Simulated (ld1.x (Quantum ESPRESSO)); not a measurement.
# A TM potential for technetium, from input to tests

Do these settings give a usable potential? It is generated, then checked for transferability, scattering, ghosts and hardness.

Program: ld1.x (Quantum ESPRESSO) 7.5. Reference atom: PBEsol, scalar-relativistic, spherical and spin-unpolarised. All values are calculated.

**1. The atom and the settings**

Typed settings, in words:

| Item | Value |
| --- | --- |
| element | technetium (Tc, Z = 43) |
| type | norm-conserving Troullier–Martins (Kleinman–Bylander form) |
| frozen core | [Kr] |
| valence charge | 7 |
| reference configuration | 4d5 5s2 5p0 |
| partial waves | 5s (bound): rc 2.05 bohr; 5p (bound, empty): rc 3.80 bohr; 4d (bound): rc 1.50 bohr |
| local potential | all-electron potential smoothed inside 1.70 bohr (lloc = -1) |
| core correction | a·sin(br)/r model core, default radius (core density twice the valence density) |

**2. Generating the potential**

The input, Tc.in:

```
 &input
   title='Tc', zed=43., rel=1, dft='PBESOL', iswitch=3,
   config='[Kr] 4d5 5s2 5p0',
   nld=3, rlderiv=4.10, eminld=-2.0, emaxld=5.0, deld=0.02
 /
 &inputp
   pseudotype=2, tm=.true., lloc=-1, rcloc=1.70,
   nlcc=.true.,
   file_pseudopw='Tc.UPF', file_wfcaegen='ae.wfc', file_wfcncgen='nc.wfc', file_beta='beta', file_chi='chi'
 /
3
5S  1  0   2.00   0.00  2.05  2.05  0.0
5P  2  1   0.00   0.00  3.80  3.80  0.0
4D  3  2   5.00   0.00  1.50  1.50  0.0
 &test
   configts(1)='4d5 5s2 5p0'
 /
```

Launch:

```
$ ld1.x < Tc.in > Tc.out
```

The output, Tc.out (without the banner and most projector matrices):

```text
     Program LD1 v.7.5
     --------------------------- All-electron run ----------------------------

     Tc
     scalar relativistic calculation

     atomic number is 43.00
     dft =PBESOL   lsd =0 sic =0 latt =0  beta=0.20 tr2=1.0E-14
     Exchange-correlation= PBESOL
                           (   1   4  10   8   0   0   0)
     mesh =1231 r(mesh) = 100.86670 a.u. xmin = -7.00 dx = 0.01250
     1 Ry =  13.60569312 eV, c = 137.03599908

     n l     nl                  e(Ry)          e(Ha)          e(eV)
     1 0     1S 1( 2.00)     -1532.8867      -766.4433    -20855.9854
     2 0     2S 1( 2.00)      -218.7148      -109.3574     -2975.7670
     2 1     2P 1( 6.00)      -195.7862       -97.8931     -2663.8070
     3 0     3S 1( 2.00)       -38.0781       -19.0391      -518.0796
     3 1     3P 1( 6.00)       -30.5531       -15.2766      -415.6966
     4 0     4S 1( 2.00)        -5.3886        -2.6943       -73.3158
     4 1     4P 1( 6.00)        -3.3295        -1.6647       -45.3001
     3 2     3D 1(10.00)       -18.3662        -9.1831      -249.8845
     4 2     4D 1( 5.00)        -0.4903        -0.2451        -6.6704
     5 0     5S 1( 2.00)        -0.3735        -0.1867        -5.0812
     5 1     5P 1( 0.00)        -0.1013        -0.0506        -1.3779

     final scf error:  9.6E-15 reached in  29 iterations

     Etot =   -8566.688916 Ry,   -4283.344458 Ha, -116555.740468 eV

     Ekin =    8845.121608 Ry,    4422.560804 Ha,  120344.010230 eV
     Encl =  -20650.649964 Ry,  -10325.324982 Ha, -280966.406202 eV
     Eh   =    3490.699331 Ry,    1745.349665 Ha,   47493.383882 eV
     Exc  =    -251.859890 Ry,    -125.929945 Ha,   -3426.728378 eV

     normalization and overlap integrals

     s(1S/1S) =  1.000000  <r> =   0.0343  <r2> =    0.0016  r(max) =   0.0224
     s(2S/2S) =  1.000000  <r> =   0.1497  <r2> =    0.0264  r(max) =   0.1257
     s(2P/2P) =  1.000000  <r> =   0.1304  <r2> =    0.0208  r(max) =   0.1004
     s(3S/3S) =  1.000000  <r> =   0.4157  <r2> =    0.1979  r(max) =   0.3730
     s(3P/3P) =  1.000000  <r> =   0.4166  <r2> =    0.2019  r(max) =   0.3638
     s(4S/4S) =  1.000000  <r> =   1.0573  <r2> =    1.2672  r(max) =   0.9525
     s(4P/4P) =  1.000000  <r> =   1.1723  <r2> =    1.5762  r(max) =   1.0266
     s(3D/3D) =  1.000000  <r> =   0.3991  <r2> =    0.1912  r(max) =   0.3131
     s(4D/4D) =  1.000000  <r> =   1.7251  <r2> =    3.6689  r(max) =   1.2697
     s(5S/5S) =  1.000000  <r> =   3.2806  <r2> =   12.3560  r(max) =   2.7218
     s(5P/5P) =  1.000000  <r> =   4.7108  <r2> =   26.2668  r(max) =   3.6284

     ------------------------ End of All-electron run ------------------------

     --------------------- Generating NC pseudopotential ---------------------

      Generating local potential from pseudized AE potential:
      Matching radius rcloc =   1.7000

      Local pseudo, rcloc= 1.714 Estimated cut-off energy=     8.55 Ry

      Computing core charge for nlcc:

       r > 1.32 : true rho core
       r < 1.32 : rho core = a sin(br)/r    a=   8.39  b=   1.92

      Integrated core pseudo-charge :   8.40

      Wfc   5S  rcut= 2.042  Using Troullier-Martins method

      Wfc   5P  rcut= 3.814  Using Troullier-Martins method

      Wfc   4D  rcut= 1.513  Using Troullier-Martins method

     ------------------- End of pseudopotential generation -------------------

     [... the all-electron block is printed once more ...]


     Computing logarithmic derivative in   4.08601
     Computing logarithmic derivative in   4.08601
     Computing the partial wave expansion
     R is outside the sphere for l=    0 j= 0.00
     R is outside the sphere for l=    1 j= 0.00
     R is outside the sphere for l=    2 j= 0.00

     ---------------------- Testing the pseudopotential ----------------------

     Tc
     scalar relativistic calculation

     atomic number is 43.00   valence charge is  7.00
     dft =PBESOL   lsd =0 sic =0 latt =0  beta=0.20 tr2=1.0E-14
     mesh =1231 r(mesh) = 100.86670 xmin = -7.00 dx = 0.01250

     n l     nl             e AE (Ry)        e PS (Ry)    De AE-PS (Ry)
     3 2     4D   1( 5.00)       -0.49027       -0.49026       -0.00000
     1 0     5S   1( 2.00)       -0.37346       -0.37346       -0.00000
     2 1     5P   1( 0.00)       -0.10128       -0.10128        0.00000

     eps = 5.1E-15  iter =  4

     Etot =   -8566.688916 Ry,   -4283.344458 Ha, -116555.740468 eV
     Etotps =   -34.096826 Ry,     -17.048413 Ha,    -463.910956 eV

     Ekin =      22.950095 Ry,      11.475047 Ha,     312.251948 eV
     Encl =     -59.252071 Ry,     -29.626035 Ha,    -806.165492 eV
     Ehrt =      20.956883 Ry,      10.478442 Ha,     285.132925 eV
     Ecxc =     -17.706663 Ry,      -8.853331 Ha,    -240.911418 eV
     (Ecc =     -10.679558 Ry,      -5.339779 Ha,    -145.302794 eV)
     Epseu=      -1.045071 Ry,      -0.522536 Ha,     -14.218920 eV

     ---------------------- End of pseudopotential test ----------------------
```

It took 2 s on 1 thread of Intel Xeon 6975P-C, shared host. (Generation and the later configuration tests together.)

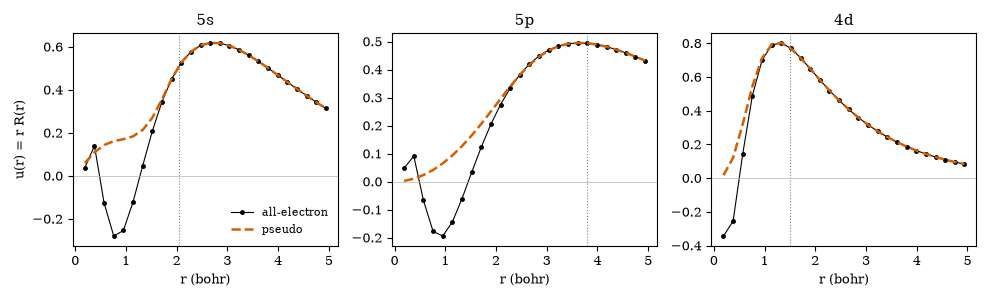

Bound waves of the atom and their pseudo partners (5s, 5p, 4d), with the matching radii dotted. The curves join 26 sampled radii, too few to resolve the innermost nodes.

**3. Testing the new file in other configurations**

The input, Tc.test.in:

```
 &input
   title='Tc', zed=43., rel=1, dft='PBESOL', iswitch=2,
   config='[Kr] 4d5 5s2 5p0'
 /
 &test
   file_pseudo='Tc.UPF', nconf=8,
   configts(1)='4d5 5s2 5p0',
   configts(2)='4d5 5s1 5p0',
   configts(3)='4d5 5s0 5p0',
   configts(4)='4d4 5s0 5p0',
   configts(5)='4d6 5s1 5p0',
   configts(6)='4d5.5 5s1.5 5p0',
   configts(7)='4d5 5s0 5p1',
   configts(8)='4d4 5s2 5p0'
 /
```

Launch:

```
$ ld1.x < Tc.test.in > Tc.test.out
```

Tc.test.out, the pseudopotential blocks, each with the warnings that came before it:

```text
     ---------------------- Testing the pseudopotential ----------------------

     Tc
     scalar relativistic calculation

     atomic number is 43.00   valence charge is  7.00
     dft =PBESOL   lsd =0 sic =0 latt =0  beta=0.20 tr2=1.0E-14
     mesh =1231 r(mesh) = 100.86670 xmin = -7.00 dx = 0.01250

     n l     nl             e AE (Ry)        e PS (Ry)    De AE-PS (Ry)
     3 2     4D   1( 5.00)       -0.49027       -0.49026       -0.00000
     1 0     5S   1( 2.00)       -0.37346       -0.37346       -0.00000
     2 1     5P   1( 0.00)       -0.10128       -0.10128        0.00000

     eps = 4.0E-16  iter =  6

     Etot =   -8566.688916 Ry,   -4283.344458 Ha, -116555.740469 eV
     Etotps =   -34.096826 Ry,     -17.048413 Ha,    -463.910957 eV

     Ekin =      22.950094 Ry,      11.475047 Ha,     312.251942 eV
     Encl =     -59.252070 Ry,     -29.626035 Ha,    -806.165485 eV
     Ehrt =      20.956883 Ry,      10.478442 Ha,     285.132923 eV
     Ecxc =     -17.706663 Ry,      -8.853331 Ha,    -240.911416 eV
     (Ecc =     -10.679558 Ry,      -5.339779 Ha,    -145.302794 eV)
     Epseu=      -1.045071 Ry,      -0.522536 Ha,     -14.218921 eV

     ---------------------- End of pseudopotential test ----------------------

     Warning: n=2, l=1 expected 0 nodes, found 1
     ---------------------- Testing the pseudopotential ----------------------

     Tc
     scalar relativistic calculation

     atomic number is 43.00   valence charge is  7.00
     dft =PBESOL   lsd =0 sic =0 latt =0  beta=0.20 tr2=1.0E-14
     mesh =1231 r(mesh) = 100.86670 xmin = -7.00 dx = 0.01250

     n l     nl             e AE (Ry)        e PS (Ry)    De AE-PS (Ry)
     3 2     4D   1( 5.00)       -1.03749       -1.03624       -0.00125
     1 0     5S   1( 1.00)       -0.84008       -0.84076        0.00067
     2 1     5P   1( 0.00)       -0.50251       -0.56860        0.06609  !

     eps = 1.8E-15  iter =  7

     Etot =   -8566.086543 Ry,   -4283.043271 Ha, -116547.544766 eV
     Etotps =   -33.494083 Ry,     -16.747041 Ha,    -455.710212 eV
     dEtot_ae =       0.602373 Ry
     dEtot_ps =       0.602744 Ry,   Delta E=      -0.000371 Ry

     Ekin =      23.399871 Ry,      11.699935 Ha,     318.371457 eV
     Encl =     -55.459736 Ry,     -27.729868 Ha,    -754.568152 eV
     Ehrt =      17.403772 Ry,       8.701886 Ha,     236.790382 eV
     Ecxc =     -17.356199 Ry,      -8.678099 Ha,    -236.143114 eV
     (Ecc =     -10.679558 Ry,      -5.339779 Ha,    -145.302794 eV)
     Epseu=      -1.481790 Ry,      -0.740895 Ha,     -20.160786 eV

     ---------------------- End of pseudopotential test ----------------------

     ---------------------- Testing the pseudopotential ----------------------

     Tc
     scalar relativistic calculation

     atomic number is 43.00   valence charge is  7.00
     dft =PBESOL   lsd =0 sic =0 latt =0  beta=0.20 tr2=1.0E-14
     mesh =1231 r(mesh) = 100.86670 xmin = -7.00 dx = 0.01250

     n l     nl             e AE (Ry)        e PS (Ry)    De AE-PS (Ry)
     3 2     4D   1( 5.00)       -1.65310       -1.65206       -0.00104
     1 0     5S   1( 0.00)       -1.34717       -1.35007        0.00290
     2 1     5P   1( 0.00)       -0.95185       -1.21315        0.26130  !

     eps = 9.5E-18  iter =  7

     Etot =   -8564.995815 Ry,   -4282.497908 Ha, -116532.704661 eV
     Etotps =   -32.401607 Ry,     -16.200803 Ha,    -440.846321 eV
     dEtot_ae =       1.693101 Ry
     dEtot_ps =       1.695219 Ry,   Delta E=      -0.002119 Ry

     Ekin =      23.942404 Ry,      11.971202 Ha,     325.753004 eV
     Encl =     -51.112784 Ry,     -25.556392 Ha,    -695.424848 eV
     Ehrt =      13.947946 Ry,       6.973973 Ha,     189.771478 eV
     Ecxc =     -16.986586 Ry,      -8.493293 Ha,    -231.114275 eV
     (Ecc =     -10.679558 Ry,      -5.339779 Ha,    -145.302794 eV)
     Epseu=      -2.192588 Ry,      -1.096294 Ha,     -29.831680 eV

     ---------------------- End of pseudopotential test ----------------------

     ---------------------- Testing the pseudopotential ----------------------

     Tc
     scalar relativistic calculation

     atomic number is 43.00   valence charge is  7.00
     dft =PBESOL   lsd =0 sic =0 latt =0  beta=0.20 tr2=1.0E-14
     mesh =1231 r(mesh) = 100.86670 xmin = -7.00 dx = 0.01250

     n l     nl             e AE (Ry)        e PS (Ry)    De AE-PS (Ry)
     3 2     4D   1( 4.00)       -2.58222       -2.60534        0.02312  !
     1 0     5S   1( 0.00)       -2.02983       -2.03851        0.00868  !
     2 1     5P   1( 0.00)       -1.55725       -1.55725        0.00000

     eps = 7.9E-15  iter =  5

     Etot =   -8562.887121 Ry,   -4281.443561 Ha, -116504.014420 eV
     Etotps =   -30.283370 Ry,     -15.141685 Ha,    -412.026241 eV
     dEtot_ae =       3.801794 Ry
     dEtot_ps =       3.813456 Ry,   Delta E=      -0.011662 Ry

     Ekin =      21.161367 Ry,      10.580683 Ha,     287.915062 eV
     Encl =     -42.972764 Ry,     -21.486382 Ha,    -584.674243 eV
     Ehrt =       9.519498 Ry,       4.759749 Ha,     129.519370 eV
     Ecxc =     -15.992291 Ry,      -7.996146 Ha,    -217.586208 eV
     (Ecc =     -10.679558 Ry,      -5.339779 Ha,    -145.302794 eV)
     Epseu=      -1.999179 Ry,      -0.999590 Ha,     -27.200222 eV

     ---------------------- End of pseudopotential test ----------------------

     ---------------------- Testing the pseudopotential ----------------------

     Tc
     scalar relativistic calculation

     atomic number is 43.00   valence charge is  7.00
     dft =PBESOL   lsd =0 sic =0 latt =0  beta=0.20 tr2=1.0E-14
     mesh =1231 r(mesh) = 100.86670 xmin = -7.00 dx = 0.01250

     n l     nl             e AE (Ry)        e PS (Ry)    De AE-PS (Ry)
     3 2     4D   1( 6.00)       -0.32992       -0.32521       -0.00471
     1 0     5S   1( 1.00)       -0.30876       -0.31130        0.00254
     2 1     5P   1( 0.00)       -0.06886       -0.07064        0.00178

     eps = 1.0E-15  iter =  9

     Etot =   -8566.756227 Ry,   -4283.378114 Ha, -116556.656287 eV
     Etotps =   -34.159789 Ry,     -17.079895 Ha,    -464.767609 eV
     dEtot_ae =      -0.067311 Ry
     dEtot_ps =      -0.062963 Ry,   Delta E=      -0.004349 Ry

     Ekin =      24.974752 Ry,      12.487376 Ha,     339.798817 eV
     Encl =     -61.296994 Ry,     -30.648497 Ha,    -833.988095 eV
     Ehrt =      21.971566 Ry,      10.985783 Ha,     298.938382 eV
     Ecxc =     -18.042940 Ry,      -9.021470 Ha,    -245.486699 eV
     (Ecc =     -10.679558 Ry,      -5.339779 Ha,    -145.302794 eV)
     Epseu=      -1.766173 Ry,      -0.883087 Ha,     -24.030013 eV

     ---------------------- End of pseudopotential test ----------------------

     ---------------------- Testing the pseudopotential ----------------------

     Tc
     scalar relativistic calculation

     atomic number is 43.00   valence charge is  7.00
     dft =PBESOL   lsd =0 sic =0 latt =0  beta=0.20 tr2=1.0E-14
     mesh =1231 r(mesh) = 100.86670 xmin = -7.00 dx = 0.01250

     n l     nl             e AE (Ry)        e PS (Ry)    De AE-PS (Ry)
     3 2     4D   1( 5.50)       -0.40675       -0.40329       -0.00346
     1 0     5S   1( 1.50)       -0.34048       -0.34153        0.00105
     2 1     5P   1( 0.00)       -0.08468       -0.08576        0.00107

     eps = 1.1E-15  iter =  9

     Etot =   -8566.734537 Ry,   -4283.367269 Ha, -116556.361181 eV
     Etotps =   -34.141170 Ry,     -17.070585 Ha,    -464.514284 eV
     dEtot_ae =      -0.045622 Ry
     dEtot_ps =      -0.044344 Ry,   Delta E=      -0.001278 Ry

     Ekin =      24.035844 Ry,      12.017922 Ha,     327.024315 eV
     Encl =     -60.336956 Ry,     -30.168478 Ha,    -820.926106 eV
     Ehrt =      21.475950 Ry,      10.737975 Ha,     292.195181 eV
     Ecxc =     -17.883006 Ry,      -8.941503 Ha,    -243.310696 eV
     (Ecc =     -10.679558 Ry,      -5.339779 Ha,    -145.302794 eV)
     Epseu=      -1.433001 Ry,      -0.716501 Ha,     -19.496978 eV

     ---------------------- End of pseudopotential test ----------------------

     BEWARE! Errors in PS-KS equations
     Warning: n=3, l=2 expected 0 nodes, found 1
     ---------------------- Testing the pseudopotential ----------------------

     Tc
     scalar relativistic calculation

     atomic number is 43.00   valence charge is  7.00
     dft =PBESOL   lsd =0 sic =0 latt =0  beta=0.20 tr2=1.0E-14
     mesh =1231 r(mesh) = 100.86670 xmin = -7.00 dx = 0.01250

     n l     nl             e AE (Ry)        e PS (Ry)    De AE-PS (Ry)
     3 2     4D   1( 5.00)       -1.12358       -1.65206        0.52848  !
     1 0     5S   1( 0.00)       -0.89717       -1.16632        0.26915  !
     2 1     5P   1( 1.00)       -0.55361       -0.71522        0.16161  !

     eps = 8.7E-15  iter = 39

     Etot =   -8565.745937 Ry,   -4282.872969 Ha, -116542.910594 eV
     Etotps =   -33.116829 Ry,     -16.558414 Ha,    -450.577407 eV
     dEtot_ae =       0.942978 Ry
     dEtot_ps =       0.979998 Ry,   Delta E=      -0.037019 Ry

     Ekin =      23.227182 Ry,      11.613591 Ha,     316.021914 eV
     Encl =     -51.112783 Ry,     -25.556392 Ha,    -695.424844 eV
     Ehrt =      13.947946 Ry,       6.973973 Ha,     189.771476 eV
     Ecxc =     -16.986586 Ry,      -8.493293 Ha,    -231.114274 eV
     (Ecc =     -10.679558 Ry,      -5.339779 Ha,    -145.302794 eV)
     Epseu=      -2.192588 Ry,      -1.096294 Ha,     -29.831679 eV

     ---------------------- End of pseudopotential test ----------------------

     ---------------------- Testing the pseudopotential ----------------------

     Tc
     scalar relativistic calculation

     atomic number is 43.00   valence charge is  7.00
     dft =PBESOL   lsd =0 sic =0 latt =0  beta=0.20 tr2=1.0E-14
     mesh =1231 r(mesh) = 100.86670 xmin = -7.00 dx = 0.01250

     n l     nl             e AE (Ry)        e PS (Ry)    De AE-PS (Ry)
     3 2     4D   1( 4.00)       -1.24756       -1.26197        0.01440  !
     1 0     5S   1( 2.00)       -0.93407       -0.93356       -0.00051
     2 1     5P   1( 0.00)       -0.56737       -0.56737        0.00000

     eps = 3.0E-16  iter =  9

     Etot =   -8565.832361 Ry,   -4282.916181 Ha, -116544.086449 eV
     Etotps =   -33.234218 Ry,     -16.617109 Ha,    -452.174570 eV
     dEtot_ae =       0.856555 Ry
     dEtot_ps =       0.862609 Ry,   Delta E=      -0.006054 Ry

     Ekin =      20.541066 Ry,      10.270533 Ha,     279.475439 eV
     Encl =     -52.666866 Ry,     -26.333433 Ha,    -716.569211 eV
     Ehrt =      16.239181 Ry,       8.119590 Ha,     220.945308 eV
     Ecxc =     -16.896266 Ry,      -8.448133 Ha,    -229.885405 eV
     (Ecc =     -10.679558 Ry,      -5.339779 Ha,    -145.302794 eV)
     Epseu=      -0.451333 Ry,      -0.225667 Ha,      -6.140701 eV

     ---------------------- End of pseudopotential test ----------------------
```

1 test gave no usable energy difference (4d5 5s0 5p1).

Energies count from the reference configuration 4d5 5s2 5p0; the error is all-electron less pseudo. A star marks tests that logged a warning.

```csv
valence configuration,charge,ΔE all-electron (eV),error AE − PS (meV)
4d5 5s1 5p0 *,+1,8.196,-5.0
4d5 5s0 5p0,+2,23.036,-29
4d4 5s0 5p0,+3,51.726,-159
4d6 5s1 5p0,0,-0.916,-59
4d5.5 5s1.5 5p0,0,-0.621,-17
4d4 5s2 5p0,+1,11.654,-82
```

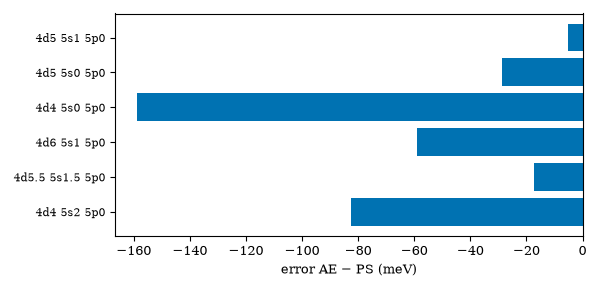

Error of the potential in each test configuration.

**4. Does it scatter like the atom?**

Taken from the files of the generation run. The phase is arctan(r·u′/u) with u = r·R, unwrapped, with energies in Ry. A pole is an energy at which the radial function vanishes at the test radius. The pseudo phase is shifted by a multiple of π to meet the all-electron one at the reference energy. Levels narrower than the energy grid can be missing from the poles. The last column is the largest difference on the grid between −1 and +1 Ry.

```tsv
channel	radius (bohr)	reference (Ry)	poles AE	poles PS	window around the reference with phases within 0.05 rad (Ry)	largest difference near zero (rad)
s	4.09	-0.37	0.00, 3.13	0.00, 2.78	below 1.0	0.019
p	4.09	-0.10	0.60, 3.88	-0.71, 0.61, 3.66	-0.7 to 1.9	3.127
d	4.09	-0.49	-0.45, 1.76	-0.45, 1.76	the whole range	0.002
```

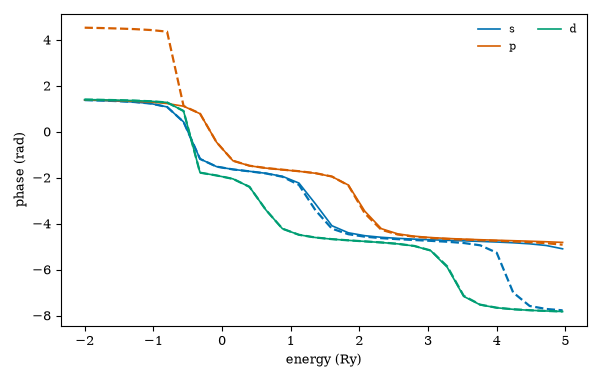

Phases by channel: all-electron solid, pseudo dashed.

**5. Cutoff and ghost test in a Bessel basis**

A separate test, outside the generator: the pseudo-atom's Hamiltonian at the reference potential is diagonalised in spherical Bessel functions j_l(qr) that vanish at 20 bohr, with q² up to the cutoff.

All-electron valence levels (Ry): 5s -0.3735, 5p -0.1013, 4d -0.4903. The lowest levels of each channel (Ry) by cutoff; the last column sums, over occupied levels, occupation times the distance from the level at 400 Ry. A positive value at high cutoff is not a bound level.

```csv
cutoff (Ry),s #1,s #2,p #1,p #2,d #1,f #1,Σ f·Δε (mRy)
8,-1.1155,-0.2616,-0.1013,0.0476,-0.0175,0.1090,2587.7
15,-3.3143,-0.3666,-0.1462,-0.1013,-0.2081,0.1090,1424.6
25,-3.9559,-0.3718,-0.6038,-0.1013,-0.4057,0.1090,426.1
40,-4.0005,-0.3730,-0.6962,-0.1013,-0.4840,0.1090,32.3
50,-4.0062,-0.3732,-0.7017,-0.1013,-0.4895,0.1090,4.3
55,-4.0075,-0.3733,-0.7022,-0.1013,-0.4900,0.1090,1.7
60,-4.0081,-0.3733,-0.7025,-0.1013,-0.4902,0.1090,0.8
80,-4.0083,-0.3734,-0.7026,-0.1013,-0.4902,0.1090,0.4
400,-4.0087,-0.3735,-0.7026,-0.1013,-0.4903,0.1090,0.0
```

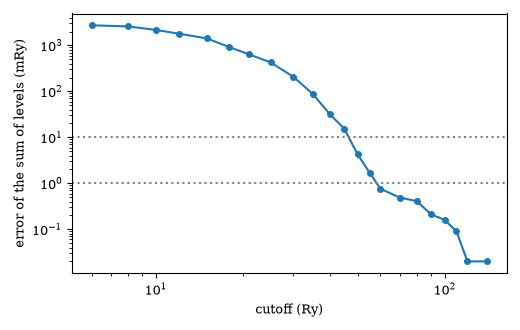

Occupation-weighted error of the valence levels against the cutoff; the dotted lines mark 10 and 1 mRy.

The sum stays within 10 mRy from 50 Ry and within 1 mRy from 60 Ry. The sum leaves out empty levels, which can need more. Ghost test: ghost states, bound below the all-electron valence or empty levels of the same l: s at -54.5 eV, p at -9.6 eV.

**6. Results**

| quantity | value |
| --- | --- |
| cutoffs for 10 and 1 mRy, occupied levels | 50 Ry and 60 Ry |
| bound ghosts | s at -54.54 eV, p at -9.56 eV |
| largest test error (AE − PS) | -159 meV, for 4d4 5s0 5p0 (1 test unsolved) |
| largest phase difference near zero energy, channels read | 3.127 rad |

**Reading.** A bound ghost (s, p) makes it unfit for use: electrons can fall into a state that the atom doesn't have. The worst unpolarised test, 4d4 5s0 5p0, is off by 159 meV on 51.7 eV; by total energies transferability rates as poor. That test lies far up in energy; among those under 40 eV, nearer to bonding, the largest error is 82 meV. Of the tests 1 gave no usable energy difference, which is a warning in itself. It counts as of middling hardness, with 50 Ry needed at the looser tolerance. The slowest occupied level is 4d: taken alone it needs 50 Ry to come within 1 mRy, against 35 Ry for 5s. Near zero energy the largest phase difference among the channels read is 3.13 rad, in the p channel. A step near π is an extra or missing state, not a misfit of shape. The pseudo curves have a pole with no partner nearby in the atom's: p at -0.71 Ry.
